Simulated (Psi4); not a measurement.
PH₃: property calculation

System: PH₃, SMILES P.
Method: SCAN/def2-SVP, RKS (Psi4 1.11).

The geometry comes from this level: PBE0-D4/def2-TZVP.

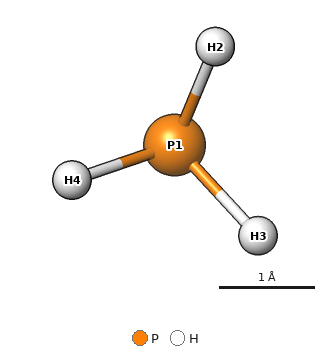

Fig. 1: The input geometry (ball-and-stick view, seen at a tilt; atoms are numbered from 1 in the order of the input). Bond lengths as drawn: H–P 1.42 Å.

## Results in brief

| quantity | value |
| --- | --- |
| outcome | converged |
| total energy | −343.050081 hartree |
| basis functions | 33 |
| HOMO | −6.84 eV |
| LUMO | 0.64 eV |
| dipole moment | 0.96 D |
| hardware | 1 thread of AMD EPYC (Zen 5), 16 GiB of memory available, shared host |
| wall time | 3.6 s |
| peak memory | 0.74 GiB |

## Input (job.in)
```
memory 1.6 GB

molecule geom {
  P      0.65384524    -0.61699558    -0.62890085
  H      1.19222821    -0.06425069     1.94074873
  H     -1.90011962    -1.25288842    -0.10809233
  H      0.05423514     1.93413469    -1.20356657
  units bohr
  symmetry c1
}

set {
  basis                def2-SVP
  puream               true
  scf_type             pk
  dft_radial_points    99
  dft_spherical_points 590
}

e, wfn = energy('scan', return_wfn=True)
oeprop(wfn, 'DIPOLE', 'QUADRUPOLE', 'MULLIKEN_CHARGES', 'LOWDIN_CHARGES', title='SCAN')
print_variables()
```

Command:
```bash
psi4 -n 1 job.in job.out
```

## Output
```
Psi4 1.11 release

   => Loading Basis Set <=

    Name: DEF2-SVP
    Role: ORBITAL
    Keyword: BASIS

         ---------------------------------------------------------
                                   SCF
                              RKS Reference
                        1 Threads,   1525 MiB Core
         ---------------------------------------------------------

  ==> Geometry <==

    Molecular point group: c1
    Full point group: C1

    Geometry (in Bohr), charge = 0, multiplicity = 1:

       Center              X                  Y                   Z               Mass
    ------------   -----------------  -----------------  -----------------  -----------------
         P            0.077525592572    -0.073161661762    -0.074578958560    30.973761998420
         H            0.615908562572     0.479583228238     2.495070621440     1.007825032230
         H           -2.476439267428    -0.709054501762     0.446229561440     1.007825032230
         H           -0.522084507428     2.477968608238    -0.649244678560     1.007825032230

  Running in c1 symmetry.

  Rotational constants: A =      4.44589  B =      4.44523  C =      3.93621 [cm^-1]
  Rotational constants: A = 133284.46665  B = 133264.53536  C = 118004.66820 [MHz]
  Nuclear repulsion =   17.542621848700300

  Charge       = 0
  Multiplicity = 1
  Electrons    = 18
  Nalpha       = 9
  Nbeta        = 9

  ==> Algorithm <==

  SCF Algorithm Type is PK.
  DIIS enabled.
  MOM disabled.
  Fractional occupation disabled.
  Guess Type is SAD.
  Energy threshold   = 1.00e-06
  Density threshold  = 1.00e-06
  Integral threshold = 1.00e-12

  ==> Primary Basis <==

  Basis Set: DEF2-SVP
    Blend: DEF2-SVP
    Number of shells: 17
    Number of basis functions: 33
    Number of Cartesian functions: 34
    Spherical Harmonics?: true
    Max angular momentum: 2

  ==> DFT Potential <==

   => LibXC <=

    Version 7.1.2

   => Composite Functional: SCAN <=

    Deriv               =              1
    GGA                 =           TRUE
    Meta                =           TRUE

    Exchange Hybrid     =          FALSE
    MP2 Hybrid          =          FALSE

   => Exchange Functionals <=

    1.0000   XC_MGGA_X_SCAN

   => Correlation Functionals <=

    1.0000   XC_MGGA_C_SCAN

   => LibXC Density Thresholds  <==

    XC_MGGA_C_SCAN:  1.00E-15
    XC_MGGA_X_SCAN:  1.00E-15

   => Molecular Quadrature <=

    Radial Scheme          =       TREUTLER
    Pruning Scheme         =           NONE
    Nuclear Scheme         =       TREUTLER

    Blocking Scheme        =         OCTREE
    BS radius alpha        =              1
    Pruning alpha          =              1
    Radial Points          =             99
    Spherical Points       =            590
    Total Points           =         223536
    Total Blocks           =           1675
    Max Points             =            256
    Max Functions          =             33
    Weights Tolerance      =       1.00E-15

  ==> Integral Setup <==

  Using in-core PK algorithm.
   Calculation information:
      Number of atoms:                   4
      Number of AO shells:              17
      Number of primitives:             33
      Number of atomic orbitals:        34
      Number of basis functions:        33

      Integral cutoff                 1.00e-12
      Number of threads:                 1

  Performing in-core PK
  Using 315282 doubles for integral storage.
  We computed 11781 shell quartets total.
  Whereas there are 11781 unique shell quartets.

  ==> DiskJK: Disk-Based J/K Matrices <==

    J tasked:                  Yes
    K tasked:                   No
    wK tasked:                  No
    Memory [MiB]:              627
    Schwarz Cutoff:          1E-12

  Cached 100.0% of DFT collocation blocks in 0.505 [GiB].

  Minimum eigenvalue in the overlap matrix is 1.6118717347E-02.
  Reciprocal condition number of the overlap matrix is 3.9265945988E-03.
    Using symmetric orthogonalization.

  ==> Pre-Iterations <==

  SCF Guess: Superposition of Atomic Densities via on-the-fly atomic UHF (no occupation information).

   -------------------------
    Irrep   Nso     Nmo
   -------------------------
     A         33      33
   -------------------------
    Total      33      33
   -------------------------

  ==> Iterations <==

                        Total Energy        Delta E     RMS |[F,P]|

   @RKS iter SAD:  -342.81410743220709   -3.42814e+02   0.00000e+00
   @RKS iter   1:  -343.01473958237619   -2.00632e-01   6.88716e-03 DIIS/ADIIS
   @RKS iter   2:  -343.02655984815220   -1.18203e-02   5.73816e-03 DIIS/ADIIS
   @RKS iter   3:  -343.04976267486512   -2.32028e-02   5.86496e-04 DIIS/ADIIS
   @RKS iter   4:  -343.05007691640083   -3.14242e-04   7.02744e-05 DIIS
   @RKS iter   5:  -343.05008113873293   -4.22233e-06   7.91642e-06 DIIS
   @RKS iter   6:  -343.05008118386945   -4.51365e-08   4.97888e-07 DIIS
  Energy and wave function converged.

  ==> Post-Iterations <==

   Electrons on quadrature grid:
      Ntotal   =   18.0000000607 ; deviation = 6.068e-08

    Orbital Energies [Eh]
    ---------------------

    Doubly Occupied:

       1A    -76.775278     2A     -6.478377     3A     -4.626872
       4A     -4.626866     5A     -4.621856     6A     -0.608170
       7A     -0.359124     8A     -0.359042     9A     -0.251280

    Virtual:

      10A      0.023463    11A      0.023496    12A      0.065539
      13A      0.334793    14A      0.334844    15A      0.380522
      16A      0.464302    17A      0.481296    18A      0.481439
      19A      0.587785    20A      0.660537    21A      0.660596
      22A      0.701331    23A      0.936358    24A      0.936367
      25A      1.394278    26A      1.473868    27A      1.473962
      28A      1.665568    29A      1.665715    30A      1.776539
      31A      2.146322    32A      2.253605    33A      2.253836

    Final Occupation by Irrep:
              A
    DOCC [     9 ]
    NA   [     9 ]
    NB   [     9 ]

  @RKS Final Energy:  -343.05008118386945

   => Energetics <=

    Nuclear Repulsion Energy =             17.5426218487002998
    One-Electron Energy =                -508.3210472999160174
    Two-Electron Energy =                 172.0635280953394499
    DFT Exchange-Correlation Energy =     -24.3351838279932089
    Empirical Dispersion Energy =           0.0000000000000000
    VV10 Nonlocal Energy =                  0.0000000000000000
    Total Energy =                       -343.0500811838694517

Computation Completed

Properties will be evaluated at   0.000000,   0.000000,   0.000000 [a0]

Properties computed using the SCF density matrix

 Multipole Moments:

 ------------------------------------------------------------------------------------
     Multipole            Electronic (a.u.)      Nuclear  (a.u.)        Total (a.u.)
 ------------------------------------------------------------------------------------

 L = 1.  Multiply by 2.5417464519 to convert [e a0] to [Debye]
 Dipole X            :          0.9943231           -1.2197313           -0.2254083
 Dipole Y            :         -0.9381644            1.1510724            0.2129081
 Dipole Z            :         -0.9567216            1.1733711            0.2166495
 Magnitude           :                                                    0.3782535

 ------------------------------------------------------------------------------------

	total time  =          3 seconds =       0.05 minutes

Properties will be evaluated at   0.000000,   0.000000,   0.000000 [a0]

Properties computed using the SCAN density matrix

 Multipole Moments:

 ------------------------------------------------------------------------------------
     Multipole            Electronic (a.u.)      Nuclear  (a.u.)        Total (a.u.)
 ------------------------------------------------------------------------------------

 L = 1.  Multiply by 2.5417464519 to convert [e a0] to [Debye]
 Dipole X            :          0.9943231           -1.2197313           -0.2254083
 Dipole Y            :         -0.9381644            1.1510724            0.2129081
 Dipole Z            :         -0.9567216            1.1733711            0.2166495
 Magnitude           :                                                    0.3782535

 L = 2.  Multiply by 1.3450342976 to convert [e a0^2] to [Debye ang]
 Quadrupole XX       :        -18.2625654            6.8748203          -11.3877451
 Quadrupole XY       :         -0.2007978            0.6725223            0.4717245
 Quadrupole XZ       :         -0.2034225            0.6839089            0.4804864
 Quadrupole YY       :        -18.2860519            6.9533762          -11.3326757
 Quadrupole YZ       :          0.1928490           -0.6467702           -0.4539212
 Quadrupole ZZ       :        -18.2799122            6.9294472          -11.3504650
 Traceless XX        :          0.0136111           -0.0443943           -0.0307832
 Traceless YY        :         -0.0098754            0.0341616            0.0242862
 Traceless ZZ        :         -0.0037357            0.0102326            0.0064969

 ------------------------------------------------------------------------------------
  Mulliken Charges: (a.u.)
   Center  Symbol    Alpha    Beta     Spin     Total
       1     P     7.49291  7.49291  0.00000  0.01419
       2     H     0.50239  0.50239  0.00000 -0.00479
       3     H     0.50236  0.50236  0.00000 -0.00472
       4     H     0.50234  0.50234  0.00000 -0.00468

   Total alpha =  9.00000, Total beta =  9.00000, Total charge =  0.00000

  Lowdin Charges: (a.u.)
   Center  Symbol    Alpha    Beta     Spin     Total
       1     P     7.41955  7.41955  0.00000  0.16089
       2     H     0.52682  0.52682  0.00000 -0.05364
       3     H     0.52682  0.52682  0.00000 -0.05364
       4     H     0.52680  0.52680  0.00000 -0.05361

  Total alpha =  9.00000, Total beta =  9.00000, Total charge =  0.00000

  Variable Map:
  ----------------------------------------------------------------------------
  "CURRENT ENERGY"              =>    -343.050081183869
  "CURRENT REFERENCE ENERGY"    =>    -343.050081183869
  "DD SOLVATION ENERGY"         =>       0.000000000000
  "DFT FUNCTIONAL TOTAL ENERGY" =>    -343.050081183869
  "DFT TOTAL ENERGY"            =>    -343.050081183869
  "DFT VV10 ENERGY"             =>       0.000000000000
  "DFT XC ENERGY"               =>     -24.335183827993
  "GRID ELECTRONS ALPHA"        =>       9.000000030338
  "GRID ELECTRONS BETA"         =>       9.000000030338
  "GRID ELECTRONS TOTAL"        =>      18.000000060676
  "NUCLEAR REPULSION ENERGY"    =>      17.542621848700
  "ONE-ELECTRON ENERGY"         =>    -508.321047299916
  "PCM POLARIZATION ENERGY"     =>       0.000000000000
  "PE ENERGY"                   =>       0.000000000000
  "SCF ITERATION ENERGY"        =>    -343.050081183869
  "SCF ITERATIONS"              =>       6.000000000000
  "SCF TOTAL ENERGY"            =>    -343.050081183869
  "TWO-ELECTRON ENERGY"         =>     172.063528095339
  "XC GRID RADIAL POINTS"       =>      99.000000000000
  "XC GRID SPHERICAL POINTS"    =>     590.000000000000
  "XC GRID TOTAL POINTS"        =>  223536.000000000000

  Array Variable Map:
  ----------------------------------------------------------------------------
  "CURRENT DIPOLE"              =>      -0.225408264425 ... 0.216649524902 1 by 3
  "SCAN DIPOLE"                 =>      -0.225408264425 ... 0.216649524902 1 by 3
  "SCAN QUADRUPOLE"             =>     -11.387745101706 ... -11.350465007245 1 by 6
  "SCF DIPOLE"                  =>      -0.225408264425 ... 0.216649524902 1 by 3
  "SCF TOTAL ENERGIES"          =>    -342.814107432207 ... -343.050081183869 1 by 7

    Psi4 run time: 0:00:02.90
```

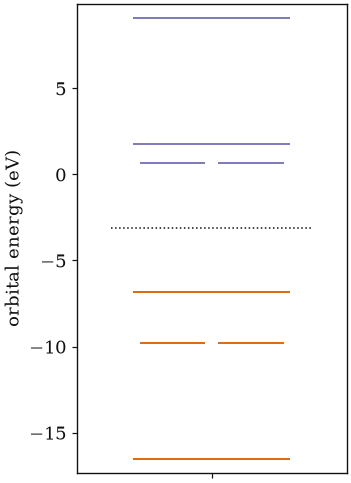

Fig. 2: Orbital energies near the frontier; the dotted line parts filled from empty levels, and levels within 0.02 eV of each other stand side by side. Highest filled −6.84 eV, lowest empty 0.64 eV, 7.48 eV apart.

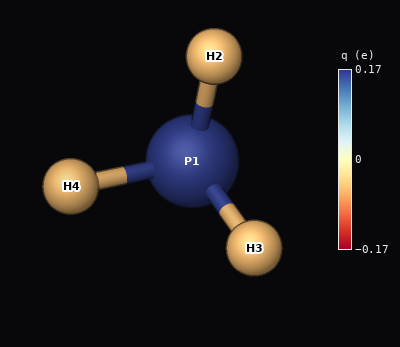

Fig. 3: Löwdin charges, as the colour of each atom (ball-and-stick view, seen at a tilt; atoms are numbered from 1 in the order of the input). By element: P +0.16 and H −0.05 e.
